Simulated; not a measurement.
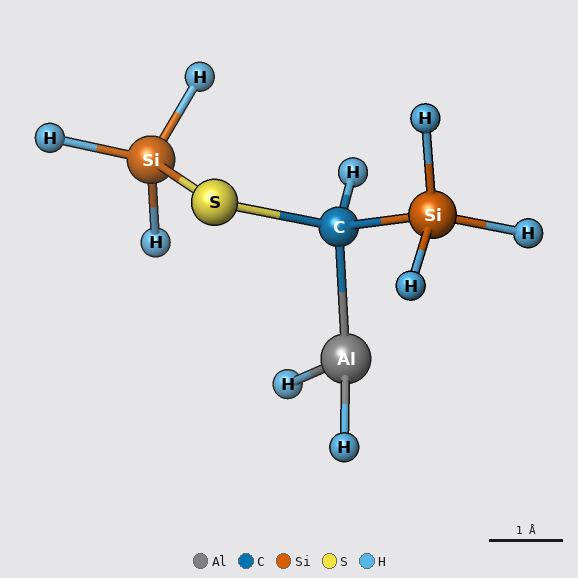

Starting geometry of the run.

Input:

```yaml
crystal:
  periodic: [false, false, false]
  atoms:
    - {symbol: Al, position_ang: [-1.551800, 0.683800, 0.897900]}
    - {symbol: C, position_ang: [-0.264300, -0.451600, -0.016500]}
    - {symbol: Si, position_ang: [-0.504800, -2.181400, 0.627500]}
    - {symbol: S, position_ang: [1.507600, 0.125700, 0.356300]}
    - {symbol: Si, position_ang: [1.556200, 1.558000, -1.250000]}
    - {symbol: H, position_ang: [-1.802500, 2.213200, 0.292900]}
    - {symbol: H, position_ang: [-1.662000, 0.649600, 2.482000]}
    - {symbol: H, position_ang: [-0.409600, -0.457000, -1.115900]}
    - {symbol: H, position_ang: [0.505800, -3.054800, 0.032900]}
    - {symbol: H, position_ang: [-0.244800, -2.191800, 2.118300]}
    - {symbol: H, position_ang: [-1.843100, -2.657800, 0.371700]}
    - {symbol: H, position_ang: [1.380600, 0.901000, -2.509000]}
    - {symbol: H, position_ang: [0.467600, 2.617500, -1.067900]}
    - {symbol: H, position_ang: [2.852000, 2.216700, -1.191300]}
basis:
  gaussian: {orbitals: def2-SVP}
hamiltonian: {xc: pbe, dispersion: d4}
relax: {f_tol: 0.03, max_steps: 200}
```

Command:

```sh
dft run in.yaml --threads 4 --pin off --events-out ev --progress --plain --max-ram 10444MiB
```

Output (its end):

```
mean field -34341.37862359 eV, -1262.0223869946 hartree, gradient 1.7e-5 eV, S^2 0.000000; 1 other end points of the search recorded, 0 dependent functions left out
the calculation of the forces begins
reference -34341.37867311 eV, -1262.0223888141 hartree; 36, 36 occupied and 95, 95 virtual orbitals, 1470 factors
Total energy: -34341.80391842 eV, -1262.0380162913 hartree
Atom 0 at    -1.214455     0.993984     1.132062 Å, force     0.004316    -0.000251    -0.006958 eV/Å
Atom 1 at    -0.501815    -0.478152    -0.004282 Å, force    -0.006544     0.010100     0.009294 eV/Å
Atom 2 at    -0.501853    -2.277524     0.550675 Å, force     0.001994    -0.015400     0.005857 eV/Å
Atom 3 at     1.119933     0.373607     0.505429 Å, force     0.012987     0.008097    -0.008098 eV/Å
Atom 4 at     1.509893     1.563308    -1.283802 Å, force     0.004453     0.010114     0.002500 eV/Å
Atom 5 at    -1.607104     2.364636     0.408796 Å, force    -0.001546    -0.000807     0.001659 eV/Å
Atom 6 at    -1.434481     0.688329     2.683618 Å, force    -0.000728    -0.000842     0.000645 eV/Å
Atom 7 at    -0.646510    -0.381708    -1.099789 Å, force    -0.009454    -0.002965    -0.013028 eV/Å
Atom 8 at     0.555579    -3.100325    -0.141408 Å, force    -0.000422     0.001461    -0.001070 eV/Å
Atom 9 at    -0.262817    -2.347855     2.033952 Å, force    -0.000244     0.000891    -0.002797 eV/Å
Atom 10 at    -1.854166    -2.862158     0.236109 Å, force    -0.001093     0.001535     0.000461 eV/Å
Atom 11 at     1.927819     0.630385    -2.384632 Å, force    -0.000680    -0.005164     0.008517 eV/Å
Atom 12 at     0.269378     2.307159    -1.682299 Å, force    -0.001185    -0.004088     0.001997 eV/Å
Atom 13 at     2.627498     2.497415    -0.925529 Å, force    -0.001853    -0.002681     0.001021 eV/Å
Dipole moment:     0.176784     0.084303    -0.444334 e Å
```

Run time: the run behind this (14 atoms in its input) took 24 s on 4 threads of Arm Neoverse V2. The host was shared, so the time is rough. The program was a development build.
